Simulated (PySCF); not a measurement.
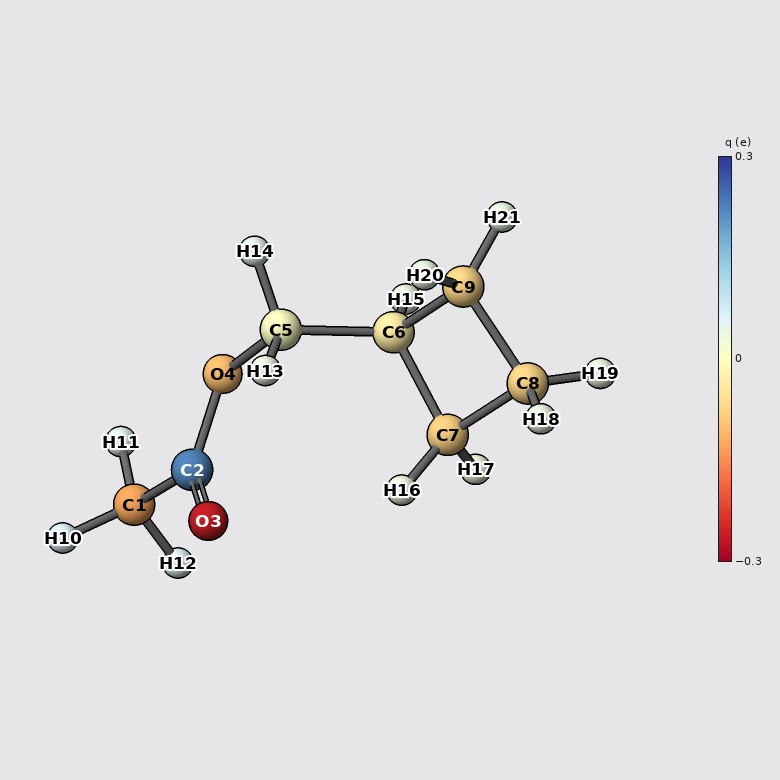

Atoms are coloured by their Hirshfeld charges. Computed geometry: GFN2-xTB optimisation. No frequency run is at hand to confirm it as a minimum. Method: PBE0/pcSseg-1, gas phase (PySCF 2.14.0).

Give the Hirshfeld charges atom by atom.

| atom | value (e) |
| --- | --- |
| C1 | −0.12 |
| C2 | 0.22 |
| O3 | −0.26 |
| O4 | −0.10 |
| C5 | 0.00 |
| C6 | −0.03 |
| C7 | −0.08 |
| C8 | −0.07 |
| C9 | −0.07 |
| H10 | 0.06 |
| H11 | 0.05 |
| H12 | 0.06 |
| H13 | 0.04 |
| H14 | 0.05 |
| H15 | 0.04 |
| H16 | 0.03 |
| H17 | 0.04 |
| H18 | 0.04 |
| H19 | 0.04 |
| H20 | 0.04 |
| H21 | 0.04 |

Cost: the PBE0/pcSseg-1 NMR shielding run behind this (21 atoms in its input) took 35 s (wall time) on one thread of Arm Neoverse V2, with a peak memory of 0.96 GiB. The host was shared with other jobs.
